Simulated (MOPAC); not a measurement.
**Polarizability calculation, with input and output: C₅H₁₄BrNSn**

C₅H₁₄BrNSn, computed with PM3, closed shell (MOPAC 23.2.5).

The atoms were displaced at random from an optimised geometry.

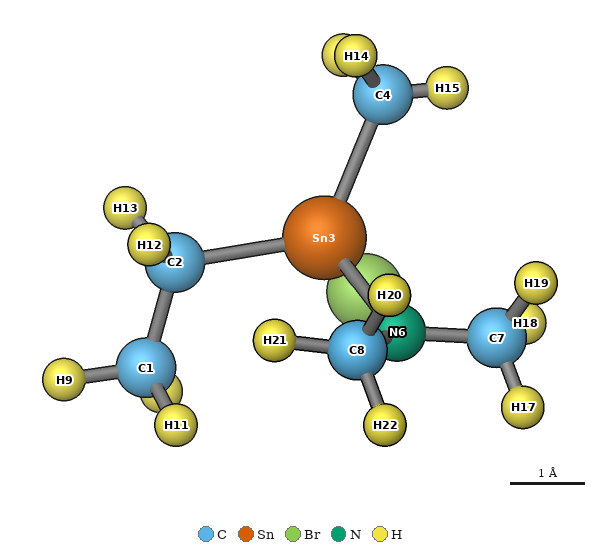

Figure 1. The input geometry (ball-and-stick view, seen at a tilt; atoms are numbered from 1 in the order of the input). Sticks mark near contacts.

**Input (run.mop)**
```
1SCF RELSCF=100 STATIC GEO-OK PM3 AUX(PRECISION=6) THREADS=1


C
C 1 r2
Sn 2 r3 1 a3
C 3 r4 2 a4 1 d4
Br 3 r5 2 a5 1 d5
N 3 r6 2 a6 1 d6
C 6 r7 3 a7 2 d7
C 6 r8 7 a8 3 d8
H 1 r9 2 a9 3 d9
H 1 r10 9 a10 2 d10
H 1 r11 10 a11 9 d11
H 2 r12 1 a12 10 d12
H 2 r13 12 a13 1 d13
H 4 r14 3 a14 6 d14
H 4 r15 14 a15 3 d15
H 4 r16 15 a16 14 d16
H 7 r17 6 a17 8 d17
H 7 r18 17 a18 6 d18
H 7 r19 17 a19 18 d19
H 8 r20 6 a20 7 d20
H 8 r21 20 a21 6 d21
H 8 r22 20 a22 21 d22

r2 1.527200
r3 2.098660
a3 112.022330
r4 2.125183
a4 120.215780
d4 174.323730
r5 2.414727
a5 108.154950
d5 52.577820
r6 2.087552
a6 105.737500
d6 -60.779290
r7 1.378989
a7 115.446740
d7 171.589760
r8 1.393374
a8 118.861490
d8 -151.874930
r9 1.152477
a9 110.477190
d9 178.700480
r10 1.076417
a10 108.045530
d10 -126.903460
r11 1.139617
a11 107.932390
d11 105.393880
r12 1.118696
a12 108.315050
d12 174.717460
r13 1.164735
a13 97.478840
d13 114.710910
r14 1.201046
a14 111.448980
d14 -74.943910
r15 0.904990
a15 115.969390
d15 -135.994170
r16 1.164984
a16 103.711650
d16 116.427810
r17 1.063962
a17 110.334310
d17 56.262620
r18 1.066451
a18 108.208910
d18 -129.427660
r19 1.075814
a19 107.946030
d19 -106.065410
r20 1.141968
a20 108.823500
d20 59.303400
r21 1.144871
a21 104.791400
d21 -124.145040
r22 1.181510
a22 101.653230
d22 -117.665660
```

Hardware: 1 thread of Arm Neoverse N1, 98 GiB of memory available, shared host.

Launch command:
```bash
mopac run.mop
```

**Output**
```
MOPAC v23.2.5
PM3 CALCULATION RESULTS

 *  PM3        - The PM3 Hamiltonian to be used
 *  GEO-OK     - OVERRIDE INTERATOMIC DISTANCE AND OTHER SAFETY CHECKS
 *  STATIC     - CALCULATE STATIC FIELD POLARIZABILITIES
 *  1SCF       - DO 1 SCF AND THEN STOP
 *  THREADS=1  - MULTI-THREADING NOT USED
 *  RELSCF     - DEFAULT SCF CRITERION MULTIPLIED BY 100.0000
 *              (DEFAULT SCF CRITERION = 0.00010)
 *  AUX        - OUTPUT AUXILIARY INFORMATION
1SCF RELSCF=100 STATIC GEO-OK PM3 AUX(PRECISION=6) THREADS=1 SYMMETRY

  ATOM    CHEMICAL      BOND LENGTH      BOND ANGLE     TWIST ANGLE
 NUMBER    SYMBOL       (ANGSTROMS)      (DEGREES)       (DEGREES)
   (I)                     NA:I           NB:NA:I       NC:NB:NA:I       NA    NB    NC
     1       C          0.00000000       0.0000000       0.0000000        0     0     0
     2       C          1.52720000  *    0.0000000       0.0000000        1     0     0
     3      Sn          2.09866000  *  112.0223300  *    0.0000000        2     1     0
     4       C          2.12518300  *  120.2157800  *  174.3237300  *     3     2     1
     5      Br          2.41472700  *  108.1549500  *   52.5778200  *     3     2     1
     6       N          2.08755200  *  105.7375000  *  -60.7792900  *     3     2     1
     7       C          1.37898900  *  115.4467400  *  171.5897600  *     6     3     2
     8       C          1.39337400  *  118.8614900  * -151.8749300  *     6     7     3
     9       H          1.15247700  *  110.4771900  *  178.7004800  *     1     2     3
    10       H          1.07641700  *  108.0455300  * -126.9034600  *     1     9     2
    11       H          1.13961700  *  107.9323900  *  105.3938800  *     1    10     9
    12       H          1.11869600  *  108.3150500  *  174.7174600  *     2     1    10
    13       H          1.16473500  *   97.4788400  *  114.7109100  *     2    12     1
    14       H          1.20104600  *  111.4489800  *  -74.9439100  *     4     3     6
    15       H          0.90499000  *  115.9693900  * -135.9941700  *     4    14     3
    16       H          1.16498400  *  103.7116500  *  116.4278100  *     4    15    14
    17       H          1.06396200  *  110.3343100  *   56.2626200  *     7     6     8
    18       H          1.06645100  *  108.2089100  * -129.4276600  *     7    17     6
    19       H          1.07581400  *  107.9460300  * -106.0654100  *     7    17    18
    20       H          1.14196800  *  108.8235000  *   59.3034000  *     8     6     7
    21       H          1.14487100  *  104.7914000  * -124.1450400  *     8    20     6
    22       H          1.18151000  *  101.6532300  * -117.6656600  *     8    20    21

          CARTESIAN COORDINATES

    NO.       ATOM           X           Y           Z

     1         C          0.0000      0.0000      0.0000
     2         C          1.5272      0.0000      0.0000
     3        Sn          2.3141      1.9455      0.0000
     4         C          4.4093      2.2518      0.1816
     5        Br          1.3037      3.1659      1.8223
     6         N          1.6171      2.8382     -1.7536
     7         C          1.8677      4.1892     -1.8708
     8         C          1.5050      2.0720     -2.9120
     9         H         -0.4032     -1.0794     -0.0245
    10         H         -0.4591      0.5087      0.8302
    11         H         -0.4876      0.3800     -0.9574
    12         H          1.8787     -0.6359     -0.8506
    13         H          1.9379     -0.6632      0.8649
    14         H          5.0233      1.5445     -0.5702
    15         H          4.6848      3.1125      0.2301
    16         H          4.5997      1.8401      1.2547
    17         H          1.1237      4.6522     -2.4742
    18         H          1.9595      4.7482     -0.9673
    19         H          2.8285      4.4110     -2.3009
    20         H          2.4793      2.1518     -3.5023
    21         H          1.3535      0.9490     -2.7484
    22         H          0.7270      2.5338     -3.6719

           Empirical Formula: C5 H14 N Sn Br  =    22 atoms

      MOLECULAR POINT GROUP   :   C1

      RHF CALCULATION, NO. OF DOUBLY OCCUPIED LEVELS = 25

  SCF CRITERION =    0.1000E-01

 -------------------------------------------------------------------------------
 1SCF RELSCF=100 STATIC GEO-OK PM3 AUX(PRECISION=6) THREADS=1 SYMMETRY

     1SCF WAS SPECIFIED, SO BFGS WAS NOT USED
     SCF FIELD WAS ACHIEVED

                              PM3 CALCULATION

          FINAL HEAT OF FORMATION =         14.96229 KCAL/MOL =      62.60224 KJ/MOL

          COSMO AREA              =        202.30 SQUARE ANGSTROMS
          COSMO VOLUME            =        221.08 CUBIC ANGSTROMS

          IONIZATION POTENTIAL    =          8.851788 EV
          HOMO LUMO ENERGIES (EV) =         -8.852 -1.812
          NO. OF FILLED LEVELS    =         25
          MOLECULAR WEIGHT        =        286.7663         POINT GROUP:  C1

          MOLECULAR DIMENSIONS (Angstroms)

            Atom       Atom       Distance
            H    19    H     9     6.76539
            H    22    H    16     6.29382
            H    14   Br     5     4.48749

          SCF CALCULATIONS        =          1

          WALL-CLOCK TIME         =      0.031 SECONDS
          COMPUTATION TIME        =      0.032 SECONDS

  ATOM    CHEMICAL      BOND LENGTH      BOND ANGLE     TWIST ANGLE
 NUMBER    SYMBOL       (ANGSTROMS)      (DEGREES)       (DEGREES)
   (I)                     NA:I           NB:NA:I       NC:NB:NA:I       NA    NB    NC
     1       C          0.00000000       0.0000000       0.0000000        0     0     0
     2       C          1.52720000  *    0.0000000       0.0000000        1     0     0
     3      Sn          2.09866000  *  112.0223300  *    0.0000000        2     1     0
     4       C          2.12518300  *  120.2157800  *  174.3237300  *     3     2     1
     5      Br          2.41472700  *  108.1549500  *   52.5778200  *     3     2     1
     6       N          2.08755200  *  105.7375000  *  -60.7792900  *     3     2     1
     7       C          1.37898900  *  115.4467400  *  171.5897600  *     6     3     2
     8       C          1.39337400  *  118.8614900  * -151.8749300  *     6     7     3
     9       H          1.15247700  *  110.4771900  *  178.7004800  *     1     2     3
    10       H          1.07641700  *  108.0455300  * -126.9034600  *     1     9     2
    11       H          1.13961700  *  107.9323900  *  105.3938800  *     1    10     9
    12       H          1.11869600  *  108.3150500  *  174.7174600  *     2     1    10
    13       H          1.16473500  *   97.4788400  *  114.7109100  *     2    12     1
    14       H          1.20104600  *  111.4489800  *  -74.9439100  *     4     3     6
    15       H          0.90499000  *  115.9693900  * -135.9941700  *     4    14     3
    16       H          1.16498400  *  103.7116500  *  116.4278100  *     4    15    14
    17       H          1.06396200  *  110.3343100  *   56.2626200  *     7     6     8
    18       H          1.06645100  *  108.2089100  * -129.4276600  *     7    17     6
    19       H          1.07581400  *  107.9460300  * -106.0654100  *     7    17    18
    20       H          1.14196800  *  108.8235000  *   59.3034000  *     8     6     7
    21       H          1.14487100  *  104.7914000  * -124.1450400  *     8    20     6
    22       H          1.18151000  *  101.6532300  * -117.6656600  *     8    20    21

                             CARTESIAN COORDINATES

   1    C        0.000000000     0.000000000     0.000000000
   2    C        1.527200000     0.000000000     0.000000000
   3   Sn        2.314130171     1.945537124     0.000000000
   4    C        4.409272638     2.251785754     0.181638669
   5   Br        1.303651175     3.165872372     1.822256998
   6    N        1.617117977     2.838235274    -1.753606959
   7    C        1.867712615     4.189186753    -1.870837885
   8    C        1.504996456     2.071983886    -2.911958667
   9    H       -0.403176164    -1.079376061    -0.024485422
  10    H       -0.459077221     0.508672788     0.830164838
  11    H       -0.487560533     0.379975786    -0.957407977
  12    H        1.878741081    -0.635880179    -0.850620954
  13    H        1.937868727    -0.663245488     0.864907069
  14    H        5.023318403     1.544547821    -0.570208256
  15    H        4.684764239     3.112462693     0.230079192
  16    H        4.599684145     1.840083945     1.254687036
  17    H        1.123685647     4.652241225    -2.474178224
  18    H        1.959450802     4.748186619    -0.967277710
  19    H        2.828545287     4.411010653    -2.300919850
  20    H        2.479301986     2.151764224    -3.502259222
  21    H        1.353451364     0.949033961    -2.748413082
  22    H        0.727046634     2.533794982    -3.671886602

           Empirical Formula: C5 H14 N Sn Br  =    22 atoms

      MOLECULAR POINT GROUP   :   C1

                  EIGENVALUES
 -35.88403 -33.73587 -29.67352 -27.65605 -22.92110 -21.08923 -18.05112 -17.13056
 -16.12722 -15.80374 -15.64191 -15.07944 -14.81649 -14.52801 -14.00216 -13.73281
 -13.20613 -12.92661 -12.55357 -12.33291 -12.23419 -12.17891 -11.36403 -11.00926
  -8.85179  -1.81213  -0.44199  -0.23747   0.42667   3.01184   3.03815   3.07401
   3.21274   3.33994   3.47458   3.64231   3.75162   3.96065   4.07472   4.14439
   4.27328   4.45885   4.54248   4.67739   5.02833   6.22837

              NET ATOMIC CHARGES AND DIPOLE CONTRIBUTIONS

  ATOM NO.   TYPE          CHARGE      No. of ELECS.   s-Pop       p-Pop
    1          C          -0.105802        4.1058     1.14182     2.96398
    2          C          -0.344380        4.3444     1.22238     3.12200
    3         Sn           0.981459        3.0185     1.14017     1.87837
    4          C          -0.354995        4.3550     1.18917     3.16583
    5         Br          -0.478524        7.4785     1.82991     5.64861
    6          N          -0.294124        5.2941     1.44824     3.84589
    7          C          -0.051935        4.0519     1.11632     2.93562
    8          C          -0.049156        4.0492     1.15402     2.89514
    9          H           0.036792        0.9632     0.96321
   10          H           0.064822        0.9352     0.93518
   11          H           0.047901        0.9521     0.95210
   12          H           0.076456        0.9235     0.92354
   13          H           0.079554        0.9204     0.92045
   14          H           0.083677        0.9163     0.91632
   15          H           0.065870        0.9341     0.93413
   16          H           0.060616        0.9394     0.93938
   17          H           0.044015        0.9560     0.95599
   18          H           0.048642        0.9514     0.95136
   19          H          -0.001652        1.0017     1.00165
   20          H          -0.008609        1.0086     1.00861
   21          H           0.051823        0.9482     0.94818
   22          H           0.047551        0.9524     0.95245
 DIPOLE           X         Y         Z       TOTAL
 POINT-CHG.     1.780    -2.995    -2.714     4.417
 HYBRID         0.655    -0.027    -0.264     0.707
 SUM            2.435    -3.023    -2.978     4.892

          ATOMIC ORBITAL ELECTRON POPULATIONS

     Atom    s        px        py        pz
    1  C   1.14182   0.91668   1.02250   1.02480
    2  C   1.22238   1.01647   1.03572   1.06981
    3 Sn   1.14017   0.65917   0.63099   0.58820
    4  C   1.18917   1.06862   1.05012   1.04709
    5 Br   1.82991   1.93590   1.90953   1.80318
    6  N   1.44824   1.74327   1.01063   1.09198
    7  C   1.11632   0.99506   0.91333   1.02722
    8  C   1.15402   1.00146   0.96717   0.92650
    9  H   0.96321
   10  H   0.93518
   11  H   0.95210
   12  H   0.92354
   13  H   0.92045
   14  H   0.91632
   15  H   0.93413
   16  H   0.93938
   17  H   0.95599
   18  H   0.95136
   19  H   1.00165
   20  H   1.00861
   21  H   0.94818
   22  H   0.95245

    THE F-F METHOD IS PERFORMED USING BOTH AN ENERGY
    AND DIPOLE MOMENT EXPANSION.  THESE RESULTS ARE
    LISTED BELOW AS "H.o.F." AND "Dipole", RESPECTIVELY.

          MOLECULAR WEIGHT =  286.77

          ROTATIONAL CONSTANTS IN CM(-1)

          A =    0.03424587   B =    0.02330701   C =    0.02059535

           PRINCIPAL MOMENTS OF INERTIA IN UNITS OF 10**(-40)*GRAM-CM**2

          A =      817.4052   B =     1201.0441   C =     1359.1785

 ROTATION MATRIX FOR ORIENTATION OF MOLECULE:

         0.146888    0.355413    0.923096
        -0.291729    0.907274   -0.302899
        -0.945155   -0.224801    0.236952

          CARTESIAN COORDINATES

    NO.       ATOM         X         Y         Z

     1         C        0.5521   -2.6886   -1.0955
     2         C        0.7765   -2.1458    0.3142
     3        Sn        0.3245   -0.1010    0.4514
     4         C        0.3712    0.8807    2.3356
     5        Br       -1.9023    0.2374   -0.4193
     6         N        1.6191    0.8555   -0.8780
     7         C        1.3726    2.1966   -1.0836
     8         C        2.9210    0.3808   -1.0238
     9         H        0.8310   -3.8056   -1.1465
    10         H       -0.4483   -2.5768   -1.4766
    11         H        1.2746   -2.3019   -1.8875
    12         H        1.8176   -2.4065    0.6298
    13         H        0.2128   -2.7960    1.0992
    14         H        1.3784    0.6263    2.9385
    15         H        0.1148    1.7486    2.3407
    16         H       -0.4949    0.3336    2.8904
    17         H        1.6985    2.4879   -2.0537
    18         H        0.3690    2.5332   -0.9542
    19         H        1.8555    2.8360   -0.3658
    20         H        3.5988    0.9322   -0.2885
    21         H        3.0718   -0.7286   -0.7848
    22         H        3.3903    0.6941   -2.0619
  SCF CRITERION =    0.1000E-01

 ENERGY OF "REORIENTED" SYSTEM WITHOUT FIELD:       14.96253 Kcal/mol

 APPLIED ELECTRIC FIELD MAGNITUDE:         0.10284 VOLTS PER ANGSTROM
    Step  1 of 36 done (+X)
    Step  2 of 36 done (-X)
    Step  3 of 36 done (+2X)
    Step  4 of 36 done (-2X)
    Step  5 of 36 done (+Y)
    Step  6 of 36 done (-Y)
    Step  7 of 36 done (+2Y)
    Step  8 of 36 done (-2Y)
    Step  9 of 36 done (+Y+X)

                     H.o.F.         Dipole

     X             -1.594569      -1.593669
     Y              0.475693       0.476805
     X             -0.968407      -0.965028

 MAGNITUDE:         1.925292       1.923123  (A.U.)
                    4.893603       4.888092  (DEBYE)

 Polarizability Tensor from Heat of Formation:

                     1          2          3
 ------------------------------------------
          1 108.221178
          2   1.124971 104.956145
          3  -5.023829  -3.393184 105.266976

    ROOT NO.    1           2           3

           100.41013   104.94618   113.08799

         1   0.42863     0.55827    -0.71035
         2   0.46990    -0.80929    -0.35248
         3   0.77166     0.18271     0.60922

 Polarizability Tensor from Dipole Moment:

                     1          2          3
 ------------------------------------------
          1 107.581803
          2  -0.513959 104.729015
          3  -3.088433  -3.415192 105.256628

    ROOT NO.    1           2           3

           100.62302   106.67405   110.27037

         1   0.35512    -0.63975    -0.68162
         2   0.62366     0.70530    -0.33705
         3   0.69637    -0.30541     0.64946

 Average Polarizability from:     H.o.F         Dipole
                              106.148100     105.855815  A.U.
                               15.729025      15.685715  ANG.**3
                            3.145720D-23   3.137058D-23  ESU

 *                    *
 * JOB ENDED NORMALLY *
 *                    *

 TOTAL JOB TIME:             0.17 SECONDS

 == MOPAC DONE ==
```

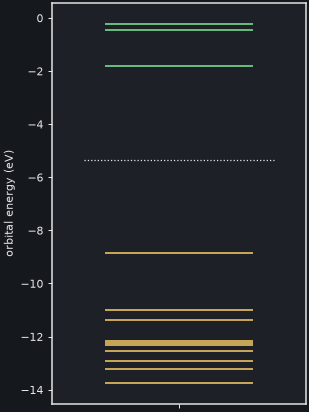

Figure 2. Orbital energies near the frontier; the dotted line parts filled from empty levels, and levels within 0.02 eV of each other stand side by side. Highest filled −8.85 eV, lowest empty −1.81 eV, 7.04 eV apart.

**Key numbers**

```json
{"quantity": "outcome", "value": "converged"}
{"quantity": "heat of formation", "value": "14.96 kcal/mol"}
{"quantity": "basis functions", "value": "46"}
{"quantity": "HOMO", "value": "−8.85 eV"}
{"quantity": "LUMO", "value": "−1.81 eV"}
{"quantity": "dipole moment", "value": "4.89 D"}
{"quantity": "peak memory", "value": "0.11 GiB"}
```

**Remarks**

These settings are looser than, or depart from, a standard set-up, so the numbers are not reference values for this system. MOPAC's energies along a path are heats of formation.
